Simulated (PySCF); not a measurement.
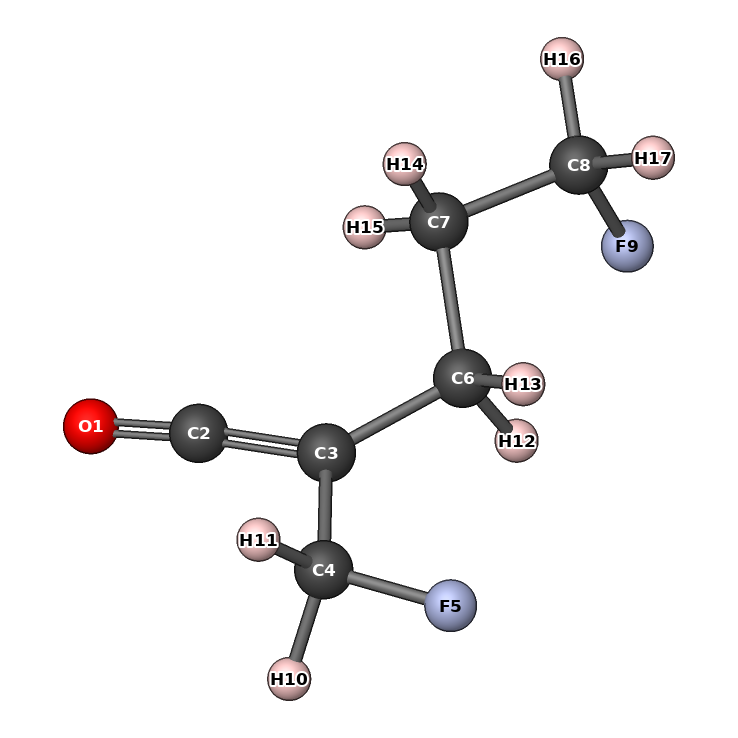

The questions are on isotropic NMR shieldings of the F atoms. Geometry: a frame of a GFN2-xTB molecular-dynamics simulation, not a minimum. Level of theory: GIAO PBE0/pcSseg-1 NMR shielding, non-relativistic, gas phase (PySCF 2.14.0).

List the isotropic NMR shieldings of the F atoms.

```tsv
atom	σ (ppm)
F5	445.6
F9	408.8
```

The PBE0/pcSseg-1 NMR shielding run behind this (17 atoms in its input) took 74 s (wall time) on one thread (processor not recorded).
